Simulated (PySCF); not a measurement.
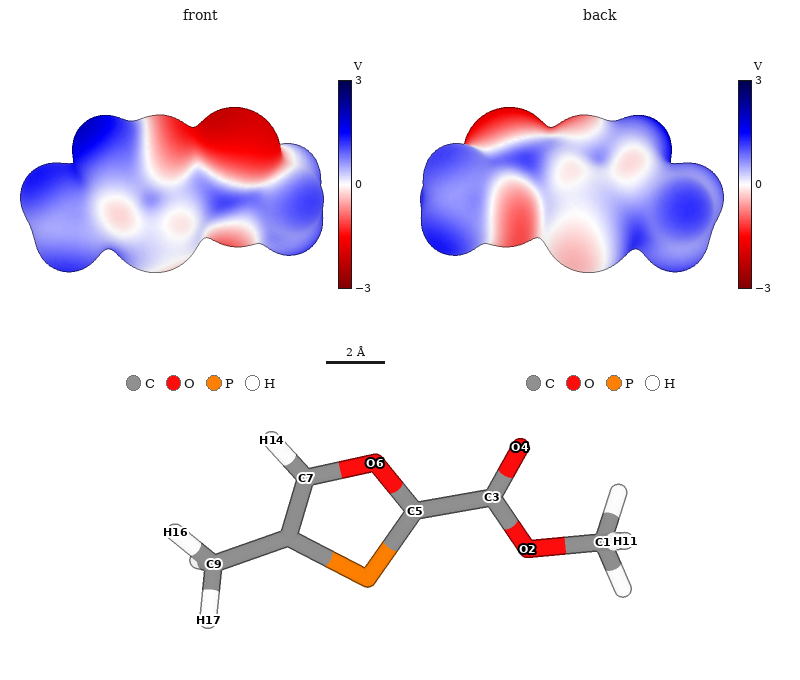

The picture shows: C₆H₇O₃P (SMILES COC(=O)c1occ(C)p1). The electrostatic potential painted on the density surface at 0.004 e/bohr³, seen from the front and from behind; red is negative and blue positive. The bare structure is drawn below in the same view.

Geometry: PBE0-D3(BJ)/def2-SVP.

Level of theory: PBE0/pcSseg-1, SCF density, gas phase, non-relativistic (PySCF 2.14.0).

Input file:

```
{"job": {"kind": "nmr", "xc": "PBE0", "basis": "pcSseg-1"}, "charge": 0, "multiplicity": 1}
C      3.685610    -0.077486    -0.691059
O      2.272452    -0.082076    -0.612044
C      1.757909     0.057164     0.615783
O      2.413530     0.187106     1.616106
C      0.286417     0.030461     0.562864
O     -0.317139     0.132471     1.756602
C     -1.646852     0.109375     1.638011
C     -2.135847    -0.008026     0.369713
C     -3.588390    -0.041466     0.014703
P     -0.774658    -0.102065    -0.783021
H      4.113990    -0.891480    -0.087604
H      4.095433     0.875875    -0.325204
H      3.935140    -0.216538    -1.749169
H     -2.184892     0.185327     2.583396
H     -3.879840     0.852425    -0.558863
H     -4.218511    -0.081783     0.915260
H     -3.830727    -0.917407    -0.605884
```

Run with:

```sh
OMP_NUM_THREADS=1 python probes_run.py task.json out
```

> Which sites attract a positive test charge, and which a negative one?

A positive charge is drawn to the negative regions and a negative charge to the positive ones. The most negative region (about −2.1 V) lies over O4, the most positive (about +1.8 V) over H14. O4 is a likely acceptor of a hydrogen bond.

> How polar is the molecule by this calculation?

Its dipole moment is 2.15 D.

The PBE0/pcSseg-1 NMR shielding run behind this (17 atoms in its input) needed 42 s of wall time on one thread of Arm Neoverse V2, with a peak memory of 0.97 GiB. The host was shared, so the time is rough.
